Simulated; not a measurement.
Group exchange: C2H6S + C4H10S → CH4S2 + C5H12

Species: C2H6S `CSC`, singlet; C4H10S (1-butanethiol) `CCCCS`, singlet; CH4S2 (methyl hydrodisulfide) `CSS`, singlet; C5H12 (pentane) `CCCCC`, singlet. The partners trade CH3 for SH: S–CH3 and C–SH bonds give way to S–SH and C–CH3.

Shapes, held fixed at every level: PBE0-D4/def2-TZVP. Flexible molecules stand in one conformer, not always the lowest. Programs: an electronic-structure code. Electronic energies: no zero-point or thermal term.

```tsv
level	kind	ΔE (kJ/mol)	less CCSD(T)/CBS estimate
SPW92/def2-TZVPP	LDA	-28.7	-7.4
r2SCAN-D4/def2-TZVPP	meta-GGA	-25.4	-4.1
BHLYP-D4/def2-TZVPP	global hybrid	-24.0	-2.7
MP2/def2-TZVPP	perturbation theory	-17.8	+3.5
CCSD/def2-SVP	coupled cluster or CI	-14.7	+6.6
CCSD(T)/def2-TZVPP	coupled cluster or CI	-18.9	+2.4
CCSD(T)/CBS estimate	coupled cluster or CI	-21.3	0.0
```

The highest level, CCSD(T)/CBS estimate, gives ΔE = -21.3 kJ/mol; the levels span -28.7 to -14.7. The column of differences is taken from that level and isn't an error. No measured value is set beside it here. The CBS estimate extrapolates MP2 from def2-TZVPP and def2-QZVPP and adds CCSD(T) − MP2 in the triple-zeta set, cores frozen.

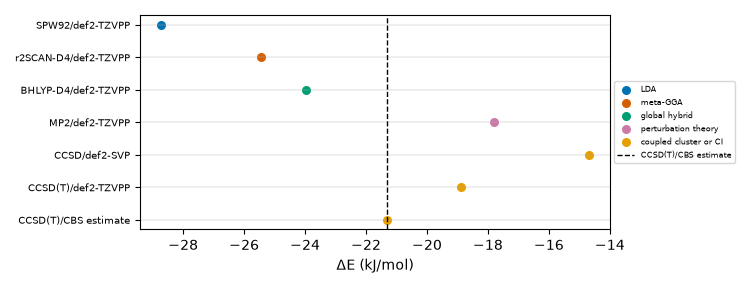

The values of the table, level by level.

Time and hardware: 23 of the runs behind this (inputs of 7 to 17 atoms) needed 0.95 s to 18 min of wall time each (median 5.5 s), on 2 to 4 threads of AMD EPYC 7R13 or Arm Neoverse V1 (where recorded), plus one NVIDIA H100 GPU for 5 of the runs. Some hosts and some GPUs were shared, and the program was a development build.
